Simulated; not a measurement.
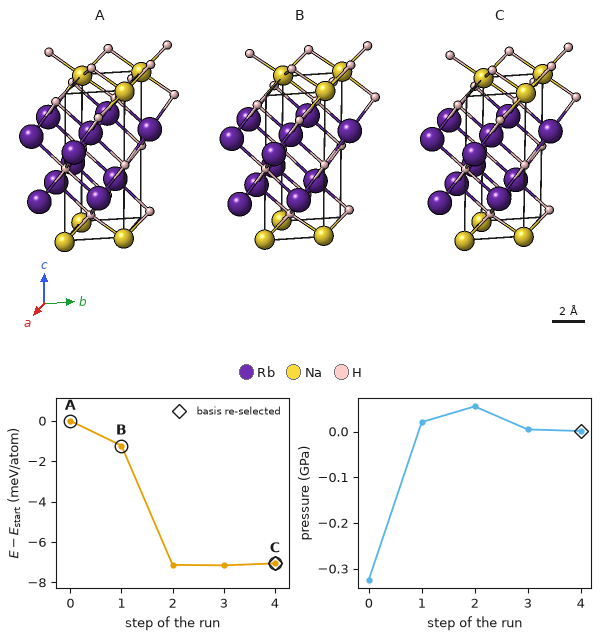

Frames of a relaxation of crystalline Rb2NaH3 (built on the K2NaCl3-164 type type), marked on the history of the run. Style: ball-and-stick. Shown: the cell of the calculation, reduced to other axes, slightly off an axis. Lengths and directions refer to the drawn axes.

Case: shaken.

Theory: DFT, PBEsol, plane waves, PAW. Settings: plane-wave cutoff 420 eV; k-point mesh 6 × 6 × 2; occupations fermi dirac; smearing width 0.05 eV; no spin polarisation; cell and atoms relaxed; force threshold 0.01 eV/Å; at most 120 steps.

What happens along the run?

Answer. The energy falls by 7.1 meV per atom in 3 accepted moves (4 points after the start). The largest force component goes from 0.25 to 0.0013 eV/Å. The pressure goes from −0.32 to 0.00 GPa. At 1 point the geometry stayed and the basis and grid were re-selected for the new cell (energy shift of 0.1 meV per atom at most each time). The atom that moves furthest relative to the cell is a Rb atom (0.094 Å roughly along [3 1 0]). By element the largest moves are Rb 0.094 Å, H 0.085 Å, Na 0.041 Å. The volume changes by −2.2 %, with a 3.915 → 3.910 Å (−0.1 %), b 3.918 → 3.917 Å (0.0 %), c 9.949 → 9.778 Å (−1.7 %), α 90.7° → 90.0°, β 91.0° → 90.1°, γ 119.7° → 120.1°. Some distances before and after: H–Rb 3.052 → 2.891 Å, H–Rb 3.017 → 2.875 Å, H–Rb 2.741 → 2.872 Å, H–Rb 3.002 → 2.891 Å. Among the angles between lasting bonds that change: H–Rb–H 174.8° → 179.6°, H–Rb–H 82.0° → 85.9°, Rb–H–Rb 82.0° → 85.9°. Within 0.06 Å the space group is P1 at the start and P-3m1 at the end; at a tighter tolerance it can be lower. Energy changes below include the shifts from bases selected anew. From step 0 to 1: a Rb atom moves most (0.15 Å), volume −1.7 %, energy −1.2 meV per atom. From step 1 to 4: the Na atom moves most (0.10 Å), volume −0.4 %, energy −5.8 meV per atom.

Timing: the PBEsol relaxation behind this (6 atoms in its input) took 12 s on 2 threads of Intel Xeon Platinum 8488C (Sapphire Rapids), with a peak memory of 0.47 GiB. Command: `dft run input.yaml --threads 2 --pin off --max-ram 2211MiB --backend cpu --events-out ev --progress --plain --runs-dir out`. The host was shared, and the program was a development build.
